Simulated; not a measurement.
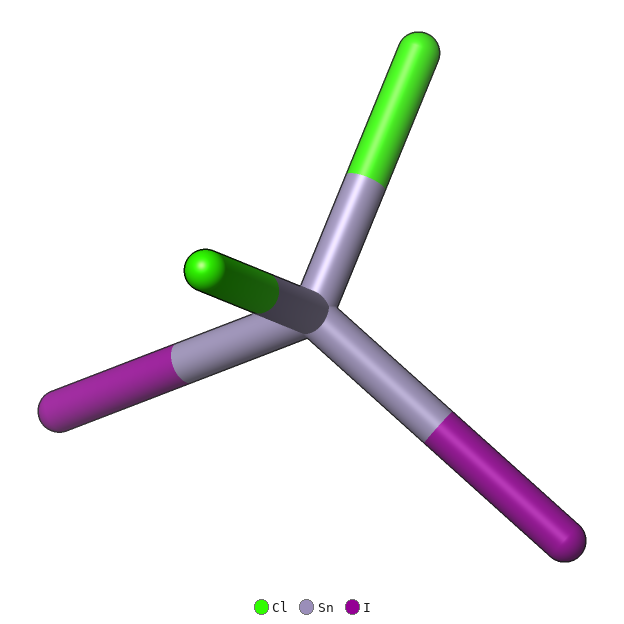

The picture shows the input geometry.

The calculation was set up as follows.

```yaml
crystal:
  periodic: [false, false, false]
  atoms:
    - {symbol: Cl, position_ang: [-0.446926, -0.467767, 2.228072]}
    - {symbol: Sn, position_ang: [0.028242, -0.037726, 0.014177]}
    - {symbol: Cl, position_ang: [1.863877, -1.321495, -0.528448]}
    - {symbol: I, position_ang: [-2.027162, -0.768652, -1.482507]}
    - {symbol: I, position_ang: [0.631869, 2.522038, -0.272595]}
basis:
  gaussian: {orbitals: def2-SVP}
hamiltonian: {xc: {name: PBE}}
md: {timestep: 0.5 fs, n_steps: 20, ensemble: nve, temperature: 500, initial_velocities: maxwell_boltzmann, seed: 368}
```

It was started with:

```sh
dft run in.yaml --threads 8 --pin off --events-out ev --progress --plain --max-ram 20889MiB
```

What the program printed (its end):

```
mean field -47064.32214133 eV, -1729.5819373505 hartree, gradient 6.4e-5 eV, S^2 0.000000; 1 other end points of the search recorded, 0 dependent functions left out
the calculation of the forces begins
reference -47064.32217577 eV, -1729.5819386161 hartree; 53, 53 occupied and 61, 61 virtual orbitals, 1313 factors
md step    20: t =    10.00 fs  T =   464.5 K  F+E_penalty+E_count = -47064.32214133 eV  E_kin = 0.180113 eV  conserved = -47064.14202853 eV  (26 SCF iters)
Total energy: -47064.32217577 eV, -1729.5819386161 hartree
Atom 0 at    -0.468834    -0.480379     2.202251 Å, force    -0.246628    -0.224631     1.230923 eV/Å
Atom 1 at     0.010935    -0.039048     0.017010 Å, force     0.912491     0.193184    -0.687229 eV/Å
Atom 2 at     1.876001    -1.378109    -0.556160 Å, force    -0.007005     0.048935     0.018471 eV/Å
Atom 3 at    -2.011676    -0.772671    -1.468901 Å, force    -0.716567    -0.228567    -0.536516 eV/Å
Atom 4 at     0.635305     2.546632    -0.273896 Å, force     0.057709     0.211080    -0.025648 eV/Å
Dipole moment:    -0.195299     0.165682    -0.126070 e Å
```

Self-consistency was reached.

The calculation behind this (5 atoms in its input) took 8 s of wall time on 8 threads of Intel Xeon 6975P-C. The host was shared, and the program was a development build.
